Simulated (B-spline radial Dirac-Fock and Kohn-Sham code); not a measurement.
Cm³⁺ ([Rn] 5f7), inside a Watson sphere of charge −3 and radius 2.2 Å that stands in for a crystal. The calculation used independent-particle rates on relativistic LDA orbitals of the hole state (multipoles to L = 3), energies from Dirac–Fock ΔSCF (a B-spline radial atomic code).

Before looking at the plot, say what to expect. Its caption: X-ray emission lines that fill an L3 (2p3/2) hole, broadened by a Gaussian of 200 eV full width, as by a silicon detector. Multiplet splitting by the open shell is left out.

The strongest line is L3-M5 (Lα1) at 14.958 keV with 66.6 % of the photons, then L3-N5 (Lβ2) at 18.099 keV (14 %), L3-M4 (Lα2) at 14.743 keV (7.6 %), L3-M1 (Ll) at 12.624 keV (4.8 %), L3-O5 at 18.852 keV (2.9 %). The hole has a width of 9.18 eV and a fluorescence yield of 0.476.

The computed plot:

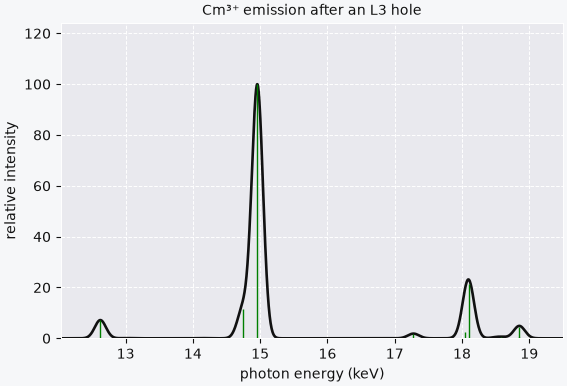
